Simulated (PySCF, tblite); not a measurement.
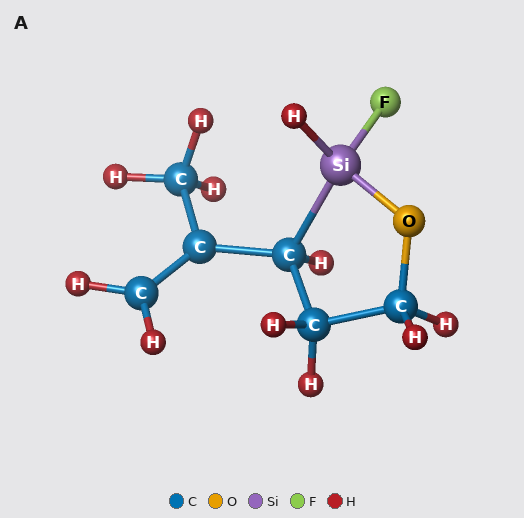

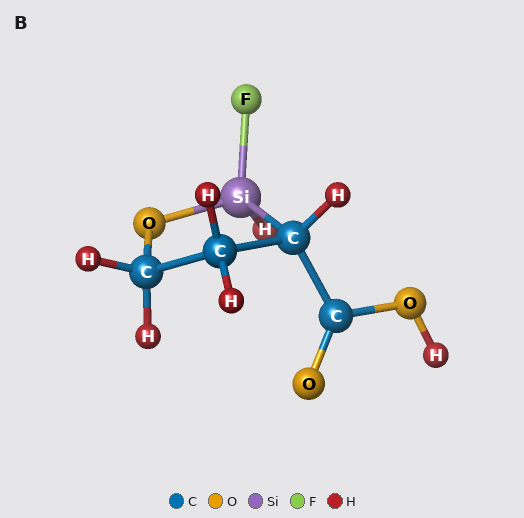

Two related species, optimised with GFN2-xTB; properties computed with PySCF 2.14.0. Both: charge 0, singlet.

What are A and B?

Answer. A is C6H11FOSi (C=C(C)[C@@H]1CCO[Si@H]1F), B is C4H7FO3Si (O=C(O)[C@@H]1CCO[Si@H]1F).

Compare them. With PBE0/pcSseg-1: dipole moment (D), HOMO–LUMO gap (eV), HOMO energy (Kohn–Sham orbital) (eV), shielding of Si (ppm), Hirshfeld charge of Si (e), IAO charge of Si (e). With GFN2-xTB: mean Si–C length (Å), mean Si–F length (Å), mean Si–H length (Å), mean Si–O length (Å).

```json
{"quantity": "dipole moment (D)", "A": "2.24", "B": "1.68"}
{"quantity": "HOMO–LUMO gap (eV)", "A": "7.56", "B": "8.16"}
{"quantity": "HOMO energy (Kohn–Sham orbital) (eV)", "A": "−7.13", "B": "−8.23"}
{"quantity": "shielding of Si (ppm)", "A": "345.3", "B": "350.3"}
{"quantity": "Hirshfeld charge of Si (e)", "A": "0.48", "B": "0.50"}
{"quantity": "IAO charge of Si (e)", "A": "1.38", "B": "1.41"}
{"quantity": "mean Si–C length (Å)", "A": "1.911", "B": "1.920"}
{"quantity": "mean Si–F length (Å)", "A": "1.612", "B": "1.608"}
{"quantity": "mean Si–H length (Å)", "A": "1.444", "B": "1.442"}
{"quantity": "mean Si–O length (Å)", "A": "1.622", "B": "1.615"}
```

Each is one conformer, and GFN2-xTB frequency runs at these geometries show minima.

The geometry is semi-empirical. Around Si such bond lengths and angles can be off by a tenth of an ångström or more and by several degrees, and values that hang on the shape move with them.

Wall time of the runs with 16 to 20 atoms in the input: PBE0/pcSseg-1 NMR shielding in PySCF (2 runs), 51 to 82 s each. They ran on one thread of Arm Neoverse V1. The hosts were shared, so the times are rough.
